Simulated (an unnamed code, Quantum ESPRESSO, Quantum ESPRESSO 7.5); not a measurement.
# honeycomb BP, 1 layer in an electric field

Aim: how honeycomb BP, 1 layer screens a field along its normal, and what the field does to its bands.

Method: plane-wave DFT, RPBE, GBRV ultrasoft pseudopotentials made under PBE (geometry and cross-check by the unnamed code with PAW datasets; geometry under PBE), in Quantum ESPRESSO 7.5.

## Step 1: The structure

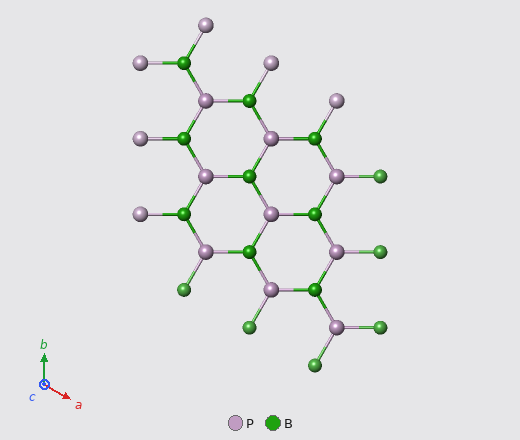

Start, viewed from above; phosphorus pink, boron green. 3×3×1 cells are drawn. Some periodic images of atoms are drawn too.

The cell holds 2 atoms: 1 P and 1 B. Its edges and angles: a = 3.210 Å, b = 3.210 Å, c = 17.000 Å, α = 90.0°, β = 90.0°, γ = 120.0°. It derives from BP. Vacuum lies along c.

Structure file:

```cif
data_structure
_symmetry_space_group_name_H-M 'P 1'
_symmetry_Int_Tables_number 1
_cell_length_a 3.2100
_cell_length_b 3.2100
_cell_length_c 17.0000
_cell_angle_alpha 90.000
_cell_angle_beta 90.000
_cell_angle_gamma 120.000
_cell_volume 151.70
loop_
_atom_site_label
_atom_site_type_symbol
_atom_site_fract_x
_atom_site_fract_y
_atom_site_fract_z
_atom_site_occupancy
P1 P 0.66667 0.33333 0.50000 1
B2 B 0.33333 0.66667 0.50000 1
```

This sheet is a model structure: its symmetry is held, and its stability is not tested here.

## Step 2: Relaxation with the unnamed code

A relaxation in the unnamed code fixes the structure of this slab for the runs on it.

input.yaml

```yaml
crystal:
  lattice:
    - [3.21, 0.0, 0.0]
    - [-1.605, 2.7799415461, 0.0]
    - [0.0, 0.0, 17.0]
  atoms:
    - { symbol: P, position: [0.6666666667, 0.3333333333, 0.5] }
    - { symbol: B, position: [0.3333333333, 0.6666666667, 0.5] }
kpoints:
  mp_grid: { grid: [12, 12, 1] }
hamiltonian:
  xc: pbe
scf:
  occupations: { method: fermi_dirac, width: 0.05 }
  convergence: { dr2_threshold: 1.0e-08 }
efield:
  axis: 3
  dipole_correction: true
  ramp_position: 0.97
  ramp_width: 0.04
relax:
  f_tol: 0.01
  cell: { fix: [c, alpha, beta] }
output:
  write_potential: true
  write_density: true
  volumetric_format: npy
```

Run with:

```sh
$ dft run input.yaml --threads 2 --pin off --max-ram 4096MiB --backend cpu --events-out ev --progress --plain --runs-dir out
```

Numbers of over 12 decimals in the logs are rounded to 6 here.

Output:

```text
Warning: relax.cell: scf.convergence.dr2_threshold = 1e-8 eV is looser than the 2e-10 eV advised for a relaxation that steers and ends on the stress (1e-10 eV for each atom of the cell: 2). What an SCF threshold leaves in a stress goes as its square root, and in the free energy as the threshold itself, and one threshold admits the most on a small cell: [figures from the program's tests cut] Set scf.convergence.dr2_threshold to 2e-10 eV or tighter. The threshold is an SCF's pass mark: one that does not reach it within its budget of iterations ends unconverged, or closes short of it on a stop that the run arms, and scf.convergence.dr2_threshold's page says what that costs each kind of run
Engine: dft, x86_64-unknown-linux-gnu
Pseudopotentials: kind: paw
Pseudopotential: P, paw, valence charge 5, recommended cutoff 420 eV (normal), P.paw
Pseudopotential: B, paw, valence charge 3, recommended cutoff 420 eV (normal), B.paw
Functional definition: PBE
  parameter kappa = 0.804
  parameter beta = 0.066725
  exchange = pbe_x(kappa = kappa, mu = beta*pi^2/3)
  correlation = pbe_c(beta = beta)
Crystal: 2 atoms, lattice volume = 151.701 Å³
Basis set: ecut = 420 eV, 2985 PW (Γ), exchange–correlation on 48×48×240 points (8 copies of the dense FFT grid, shifted against one another)
Bands: 8, of which v1, the nominal top of the filled ones, is band 4 counted from 1 (3 counted from 0)
Symmetry: 6 space group operations
k-points: 19 of 144 (time reversal used)
Non-local potential: P, projectors of the file, l = 0: 2, l = 1: 2, l = 2: 2
Non-local potential: B, projectors of the file, l = 0: 2, l = 1: 2, l = 2: 1
PAW form: soft (Blöchl's): semilocal exchange-correlation on the pseudo side does not see the compensation charge
PAW one-centre angular grid: P, 110 points (default); XC on 64 Gauss nodes
PAW one-centre angular grid: B, 110 points (default); XC on 64 Gauss nodes
Initial density: superposition of atomic densities (neutral atoms: chi_scale 0, normalization atom), corrected by the library's trained network
Initial wavefunctions: pseudopotential atomic-orbital guess
Functional: x = pbe(κ = 0.804, μ = 0.219515), c = pbe(β = 0.066725)
SCF iter   1: F=—  HF=-911.681559 eV  |F-HF|=—  |Δ(HF+E_count)|=         —  Δρ=1.03e-3  dr2=1.75e-3  ethr=1.77e-3  p=-0.000 e·Å  D=-3.25e-4 V/Å  ΔV_dip=0.01 eV  dr2_dipole=8.73e-8  V_vac-E_F(+/−)=4.62/4.61 eV  ⟨swp⟩=6.9  Hψ=1541  notcnv=0
efield: sawtooth ramp at fractional position 0.9700 (set: `efield.ramp_position`, or a place that a band, a saddle search or an elastic batch's reference lends), width 0.0400; the density the first Hamiltonian is built on has a dipole p = -0.000 e·Å; the dipole correction subtracts the counter field D = -3.25e-4 V/Å, which shifts the + side's vacuum level by +0.01 eV against the − side's; the planar-averaged density in the ramp window peaks in size at 4.4e-5 e/Å³
preconditioner: auto → none  [insulator: Δε(μ)=0.860 eV  Ē_g=11.230 eV  σ=0.050 eV  W_gap=1.00  n_scr=8 (ndim 8)  ℏωp=8.5 eV  f_vac=0.715  D(μ)=0.00/eV (n_scr^D=0)  ε∞_Penn≈1.6]
SCF iter   2: F=—  HF=-911.683240 eV  |F-HF|=—  |Δ(HF+E_count)|=   1.68e-3  Δρ=3.83e-4  dr2=2.01e-4  ethr=2.18e-5  p=-0.000 e·Å  D=-9.66e-5 V/Å  ΔV_dip=0.00 eV  dr2_dipole=1.78e-11  V_vac-E_F(+/−)=4.64/4.64 eV  ⟨swp⟩=2.6  Hψ=471  notcnv=0
SCF iter   3: F=—  HF=-911.683565 eV  |F-HF|=—  |Δ(HF+E_count)|=   3.25e-4  Δρ=1.63e-4  dr2=3.08e-5  ethr=2.52e-6  p=-0.000 e·Å  D=-9.59e-5 V/Å  ΔV_dip=0.00 eV  dr2_dipole=2.65e-8  V_vac-E_F(+/−)=4.66/4.65 eV  ⟨swp⟩=2.7  Hψ=276  notcnv=0
SCF iter   4: F=—  HF=-911.683643 eV  |F-HF|=—  |Δ(HF+E_count)|=   7.83e-5  Δρ=2.61e-5  dr2=1.59e-6  ethr=3.84e-7  p=0.000 e·Å  D=1.14e-4 V/Å  ΔV_dip=-0.00 eV  dr2_dipole=8.73e-8  V_vac-E_F(+/−)=4.67/4.67 eV  ⟨swp⟩=2.4  Hψ=280  notcnv=0
SCF iter   5: F=—  HF=-911.683637 eV  |F-HF|=—  |Δ(HF+E_count)|=   6.01e-6  Δρ=1.53e-5  dr2=1.93e-6  ethr=1.99e-8  p=-0.000 e·Å  D=-2.23e-4 V/Å  ΔV_dip=0.00 eV  dr2_dipole=3.37e-7  V_vac-E_F(+/−)=4.67/4.67 eV  ⟨swp⟩=2.4  Hψ=244  notcnv=0
SCF iter   6: F=—  HF=-911.683637 eV  |F-HF|=—  |Δ(HF+E_count)|=   2.00e-7  Δρ=6.17e-6  dr2=1.46e-7  ethr=1.99e-8  p=0.000 e·Å  D=4.79e-5 V/Å  ΔV_dip=-0.00 eV  dr2_dipole=1.53e-8  V_vac-E_F(+/−)=4.67/4.67 eV  ⟨swp⟩=2.1  Hψ=191  notcnv=0
SCF iter   7: F=-911.683637 eV  HF=-911.683637 eV  |F-HF|=4.43e-8  |Δ(HF+E_count)|=   7.44e-8  Δρ=1.07e-6  dr2=1.89e-9  ethr=1.25e-10  p=0.000 e·Å  D=3.69e-6 V/Å  ΔV_dip=-0.00 eV  dr2_dipole=1.08e-10  V_vac-E_F(+/−)=4.67/4.67 eV  ⟨swp⟩=8.6  Hψ=992  notcnv=0
SCF 1 converged in 7 iterations: F = -911.683637 eV  dr2 = 1.89e-9
  greatest PAW one-centre occupation: 0.776 electrons in one spin orbital (limit 2), on the P atom at site 0 (counted from 0), in its partial waves of l = 0
relax step   1: F+E_penalty+E_count = -911.68363694 eV  Δ(F+E_penalty+E_count) = +0.000e0 eV  max|allowed force component| = 6.850e-6 eV/Å  Δτ_max = 0.0000 Å  P = +0.091 GPa  Ω = 151.701 Å³  fix = [c, alpha, beta]  reactions: c -0.000 GPa  (7 SCF iters, accepted)
Crystal: 2 atoms, lattice volume = 151.885 Å³
Initial density: handed on by an earlier stage of this run
Initial wavefunctions: those handed on with the density
iter 1 solved again at ethr=4.38e-7 eV; its pass at ethr=3.10e-3 eV (dr2=3.51e-5 eV) is discarded
SCF iter   1: F=—  HF=-911.683754 eV  |F-HF|=—  |Δ(HF+E_count)|=         —  Δρ=1.25e-4  dr2=3.69e-5  ethr=4.38e-7  p=0.000 e·Å  D=3.69e-6 V/Å  ΔV_dip=-0.00 eV  dr2_dipole=1.16e-10  V_vac-E_F(+/−)=4.67/4.67 eV  ⟨swp⟩=2.2  Hψ=1382  notcnv=0
efield: sawtooth ramp at fractional position 0.9700 (set: `efield.ramp_position`, or a place that a band, a saddle search or an elastic batch's reference lends), width 0.0400; the density the first Hamiltonian is built on has a dipole p = 0.000 e·Å; the dipole correction subtracts the counter field D = 3.69e-6 V/Å, which shifts the + side's vacuum level by -0.00 eV against the − side's; the planar-averaged density in the ramp window peaks in size at 1.5e-7 e/Å³
preconditioner: auto → none  [insulator: Δε(μ)=0.899 eV  Ē_g=11.233 eV  σ=0.050 eV  W_gap=1.00  n_scr=8 (ndim 8)  ℏωp=8.5 eV  f_vac=0.719  D(μ)=0.00/eV (n_scr^D=0)  ε∞_Penn≈1.6]
SCF iter   2: F=—  HF=-911.683740 eV  |F-HF|=—  |Δ(HF+E_count)|=   1.40e-5  Δρ=3.60e-5  dr2=2.39e-6  ethr=4.38e-7  p=-0.000 e·Å  D=-4.62e-6 V/Å  ΔV_dip=0.00 eV  dr2_dipole=1.33e-10  V_vac-E_F(+/−)=4.67/4.67 eV  ⟨swp⟩=2.1  Hψ=213  notcnv=0
[...]
Crystal: 2 atoms, lattice volume = 152.078 Å³
iter 1 solved again at ethr=4.87e-7 eV; its pass at ethr=3.10e-3 eV (dr2=3.90e-5 eV) is discarded
SCF iter   1: F=—  HF=-911.683773 eV  |F-HF|=—  |Δ(HF+E_count)|=         —  Δρ=1.32e-4  dr2=4.12e-5  ethr=4.87e-7  p=0.000 e·Å  D=1.13e-6 V/Å  ΔV_dip=-0.00 eV  dr2_dipole=7.45e-12  V_vac-E_F(+/−)=4.67/4.67 eV  ⟨swp⟩=2.3  Hψ=1399  notcnv=0
efield: sawtooth ramp at fractional position 0.9700 (set: `efield.ramp_position`, or a place that a band, a saddle search or an elastic batch's reference lends), width 0.0400; the density the first Hamiltonian is built on has a dipole p = 0.000 e·Å; the dipole correction subtracts the counter field D = 1.13e-6 V/Å, which shifts the + side's vacuum level by -0.00 eV against the − side's; the planar-averaged density in the ramp window peaks in size at 1.4e-7 e/Å³
preconditioner: auto → none  [insulator: Δε(μ)=0.901 eV  Ē_g=11.227 eV  σ=0.050 eV  W_gap=1.00  n_scr=8 (ndim 8)  ℏωp=8.5 eV  f_vac=0.719  D(μ)=0.00/eV (n_scr^D=0)  ε∞_Penn≈1.6]
SCF iter   2: F=—  HF=-911.683760 eV  |F-HF|=—  |Δ(HF+E_count)|=   1.29e-5  Δρ=3.80e-5  dr2=2.69e-6  ethr=4.87e-7  p=-0.000 e·Å  D=-9.74e-7 V/Å  ΔV_dip=0.00 eV  dr2_dipole=6.86e-12  V_vac-E_F(+/−)=4.67/4.67 eV  ⟨swp⟩=2.1  Hψ=213  notcnv=0
SCF iter   3: F=—  HF=-911.683750 eV  |F-HF|=—  |Δ(HF+E_count)|=   1.02e-5  Δρ=1.16e-5  dr2=1.70e-7  ethr=3.36e-8  p=0.000 e·Å  D=8.51e-7 V/Å  ΔV_dip=-0.00 eV  dr2_dipole=4.28e-12  V_vac-E_F(+/−)=4.67/4.67 eV  ⟨swp⟩=2.2  Hψ=224  notcnv=0
SCF iter   4: F=—  HF=-911.683750 eV  |F-HF|=—  |Δ(HF+E_count)|=   2.39e-8  Δρ=4.11e-6  dr2=1.71e-8  ethr=2.13e-9  p=-0.000 e·Å  D=-1.23e-6 V/Å  ΔV_dip=0.00 eV  dr2_dipole=1.06e-11  V_vac-E_F(+/−)=4.68/4.68 eV  ⟨swp⟩=2.7  Hψ=229  notcnv=0
SCF iter   5: F=-911.683750 eV  HF=-911.683750 eV  |F-HF|=1.42e-9  |Δ(HF+E_count)|=   1.37e-9  Δρ=7.32e-7  dr2=1.76e-9  ethr=1.25e-10  p=0.000 e·Å  D=5.72e-6 V/Å  ΔV_dip=-0.00 eV  dr2_dipole=2.22e-10  V_vac-E_F(+/−)=4.68/4.68 eV  ⟨swp⟩=9.2  Hψ=810  notcnv=0
SCF 3 converged in 5 iterations: F = -911.683750 eV  dr2 = 1.76e-9
relax step   3: F+E_penalty+E_count = -911.68374984 eV  Δ(F+E_penalty+E_count) = -1.796e-5 eV  max|allowed force component| = 9.188e-6 eV/Å  Δτ_max = 0.0000 Å  P = +0.000 GPa  Ω = 152.078 Å³  energy of the carried Pulay correction = -4.807e-5 eV  fix = [c, alpha, beta]  reactions: c -0.000 GPa  (5 SCF iters, accepted)
Initial wavefunctions: pseudopotential atomic-orbital guess (no wavefunctions were taken with the density)
iter 1 solved again at ethr=1.44e-6 eV; its pass at ethr=3.10e-3 eV (dr2=1.15e-4 eV) is discarded
SCF iter   1: F=—  HF=-911.683807 eV  |F-HF|=—  |Δ(HF+E_count)|=         —  Δρ=2.64e-6  dr2=2.78e-9  ethr=1.44e-6  p=0.000 e·Å  D=5.72e-6 V/Å  ΔV_dip=-0.00 eV  dr2_dipole=2.24e-10  V_vac-E_F(+/−)=4.68/4.68 eV  ⟨swp⟩=3.6  Hψ=2071  notcnv=0
efield: sawtooth ramp at fractional position 0.9700 (set: `efield.ramp_position`, or a place that a band, a saddle search or an elastic batch's reference lends), width 0.0400; the density the first Hamiltonian is built on has a dipole p = 0.000 e·Å; the dipole correction subtracts the counter field D = 5.72e-6 V/Å, which shifts the + side's vacuum level by -0.00 eV against the − side's; the planar-averaged density in the ramp window peaks in size at 1.4e-7 e/Å³
eigensolver tolerance schedule: the retry pair's looser diagonalisation over-reported the residual by 41365.52 of it (diagonalisation noise at an unbounded share of the residual, at the tolerance the schedule requests for it); recorded, not acted on — ethr = c·dr2/N_el stays at c = 1.0e-1
preconditioner: auto → none  [insulator: Δε(μ)=0.897 eV  Ē_g=11.230 eV  σ=0.050 eV  W_gap=1.00  n_scr=8 (ndim 8)  ℏωp=8.5 eV  f_vac=0.719  D(μ)=0.00/eV (n_scr^D=0)  ε∞_Penn≈1.6]
SCF iter   2: F=—  HF=-911.683798 eV  |F-HF|=—  |Δ(HF+E_count)|=   8.70e-6  Δρ=1.52e-6  dr2=2.03e-9  ethr=3.47e-11  p=-0.000 e·Å  D=-5.83e-6 V/Å  ΔV_dip=0.00 eV  dr2_dipole=2.19e-10  V_vac-E_F(+/−)=4.68/4.68 eV  ⟨swp⟩=14.2  Hψ=1345  notcnv=0
SCF iter   3: F=-911.683798 eV  HF=-911.683798 eV  |F-HF|=9.62e-10  |Δ(HF+E_count)|=  3.72e-10  Δρ=1.10e-6  dr2=3.94e-10  ethr=2.54e-11  p=0.000 e·Å  D=1.14e-6 V/Å  ΔV_dip=-0.00 eV  dr2_dipole=1.04e-11  V_vac-E_F(+/−)=4.68/4.68 eV  ⟨swp⟩=6.7  Hψ=812  notcnv=0
SCF 4 converged in 3 iterations: F = -911.683798 eV  dr2 = 3.94e-10
relax step   4: F+E_penalty+E_count = -911.68379846 eV  Δ(F+E_penalty+E_count) = -4.862e-5 eV  max|allowed force component| = 2.428e-6 eV/Å  Δτ_max = 0.0000 Å  P = +0.001 GPa  Ω = 152.078 Å³  fix = [c, alpha, beta]  reactions: c -0.000 GPa  stress off target by 9.80e-4 GPa on what of the cell is left free  SCF on the basis re-selected at this cell (its energy is not comparable with the rows above)  (3 SCF iters)
basis re-selected at this cell: Δ(F+E_penalty+E_count) = -4.862e-5 eV, ΔP = +0.000 GPa vs the last step (what re-selecting the basis moved, of the pressure what is left beyond the Pulay correction that the steps carried, after the strain that the cell walked since its last selection, with what the two solves' SCF thresholds leave and, on support functions, any second-order correction that the steps lacked; it is no m [...]
SCF converged after 3 iterations
Free energy (F): -911.683798 eV
Harris-Foulkes:  -911.683798 eV  (|F-HF|=9.62e-10)
Internal energy: -911.683795 eV  (E = F + TS)
E sigma→0 (E₀):  -911.683797 eV
Entropy (-TS):   -0.000004 eV (-0.002 meV/atom)
Fermi energy:    -2.503500 eV
Dipole field:    D = -0.000004 V/Å  (p = -0.000003 e·Å, saw-weighted, corrected)
Work function:   Φ+ = 4.6752 eV   Φ− = 4.6751 eV
Levels:          The Fermi level and band energies are counted from a zero that moves with the ramp; work functions are not
--- Per-component energies (eV) ---
  E_band       = -71.729240
  E_kinetic    = 118.413040
  E_local      = -1526.885022  (includes V_loc(G=0)·N_el)
  E_nonlocal   = 45.928895
  E_hartree    = 699.510133
  E_xc         = -92.986482
  E_vxc        = -97.888722  (∫ρ·V_xc dr)
  E_paw        = -648.085863  (= ΣΔE_a)
  E_vpaw       = -10.317840  (= ΣTr[D̂ρ^β])
  E_aug_tail   = 0.000000  (compensation charges beyond the density's cutoff)
  E_efield     = 0.000000  (sawtooth field / dipole correction)
  E_vefield    = 0.000005  (∫n·V_field dr)
  E_ewald      = 492.421504
  E_smearing   = -0.000004  (= −TS)
  E_closure    = 0.000000  (closes the sum)
  Σ components = -911.683798   (vs F -911.683798, Δ=0.00e0)
--- Forces (eV/Å), atoms counted from 1 ---
  atom   1  P     -0.00000000     0.00000000     0.00000184
  atom   2  B     -0.00000000     0.00000000     0.00000670
  max |Σ_I F_I| component: 8.54e-6 eV/Å
--- Stress (GPa, compression-positive) ---
        0.000980      -0.000000       0.000000
       -0.000000       0.000980      -0.000000
        0.000000      -0.000000      -0.000152
  P = ⅓ Tr σ = 0.0006 GPa (0.006 kbar)
--- Band table (eV; the first three rows and the last of 19) ---
  k-point 0: bands = ["-16.6293", "-7.0868", "-4.6137", "-4.6137", "0.8078", "1.6956", "1.6956", "1.9898"]
  k-point 1: bands = ["-16.5239", "-6.9724", "-5.1499", "-4.8173", "0.9247", "1.5085", "2.1212", "2.1233"]
  k-point 2: bands = ["-16.2109", "-6.6320", "-6.4113", "-5.2881", "0.9931", "1.4082", "2.5123", "2.9485"]
  k-point 18: bands = ["-13.2083", "-10.8615", "-9.2103", "-2.9520", "-2.0550", "3.4300", "4.3185", "5.4914"]
--- Relaxed structure (3 steps of the walk, 3 accepted, 1 SCFs on fresh bases) ---
  F+E_penalty+E_count = -911.68379846 eV   max|allowed force component| = 2.428e-6 eV/Å   (the final SCF, on the basis selected at the relaxed cell)
  cell:  # Å, volume = 152.0783 Å³
    - [3.213985, 1.4749009745317269e-19, 0]
    - [-1.606993, 2.783393, 0]
    - [0, 0, 17.0]
  atoms:
    - { symbol: P, position: [0.666667, 0.333333, 0.500000] }
    - { symbol: B, position: [0.333333, 0.666667, 0.500000] }
```

Run time: 8.4 s. Hardware: 2 threads of AMD EPYC 7R43, shared host; peak memory 0.43 GiB.

The steps of the relaxation:

```csv
step,energy less that of the first step (eV),largest force component (eV/Å),pressure (GPa),volume (Å³)
1,0.0000,0.0000,0.09,151.70
2,-0.0001,0.0000,0.05,151.88
3,-0.0001,0.0000,0.00,152.08
4*,-0.0002,0.0000,0.00,152.08
```

Relaxation steps marked * repeat the geometry before them on a plane-wave basis chosen anew for their cell, so energy and pressure can jump there.

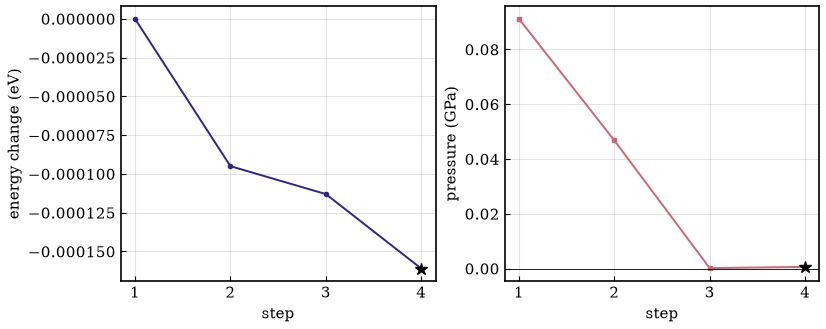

Energy and pressure along the relaxation. Stars mark steps on a basis chosen anew.

```csv
cell as run,before,after,change
a (Å),3.210,3.214,+0.1 %
b (Å),3.210,3.214,+0.1 %
```

The relaxed structure:

```xyz
2
Lattice="3.2140 0.0000 0.0000 -1.6070 2.7834 0.0000 0.0000 0.0000 17.0000" Properties=species:S:1:pos:R:3
P     1.6070    0.9278    8.5000
B     0.0000    1.8556    8.5000
```

Read from the output:

- free energy: -911.6838 eV
- Fermi energy: -2.503 eV
- gap by band count: 0.8971 eV
- symmetry operations: 6
- dipole along the normal: -3.21e-6 e·Å
- vacuum level at the upper face over a Fermi level inside the gap: 4.675 eV
- vacuum level at the lower face over a Fermi level inside the gap: 4.675 eV

(Continued in part 2 of 6.)

[Logs are printed without paths, hosts, clocks, repeated set-up lines and the standing remarks that a program may print on its own settings, such as how far it seeks lower states.]

[Hosts, paths, dates, database ids (printed as entryN), source tags and the programs' standing remarks are cut or masked in the printed files.]

[Maps of the electrostatic potential energy from the unnamed code leave out the sawtooth potential of an applied field or a dipole correction, so their vacuum need not be flat; planar profiles and work functions include it.]
